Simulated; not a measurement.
# F on Ir(100): the work function

The potential energy of an electron, averaged over planes parallel to the surface, for a clean slab of Ir(100) and one with F on its upper face (PBE). Zero is each slab's Fermi level.

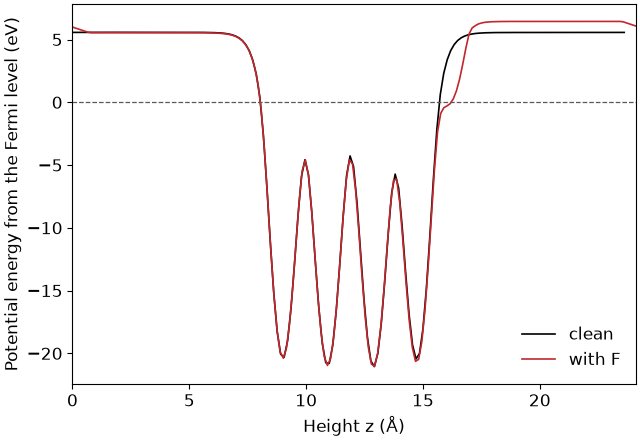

There is one F atom to 14.7 Å² of surface. F raises the work function of the covered face from 5.56 to 6.44 eV; the bare lower face of the same slab stays at 5.54 eV. A rise means that the layer carries a dipole with its negative end outwards, of 0.07 e Å for each adsorbate. The slopes at the cell's edges are the counter-step of the dipole correction.

Values given without a source come from calculations.

What the underlying runs cost (PBE, cutoff 420 eV), all on 4 threads of Arm Neoverse V2, shared host:

| run | formula | atoms | k-mesh | wall time |
| --- | --- | --- | --- | --- |
| relaxation of atoms | Ir | 4 | 11×11×1 | 16 s |
| relaxation of atoms and DOS | Ir8F | 18 | 6×6×1 | 4.5 min |
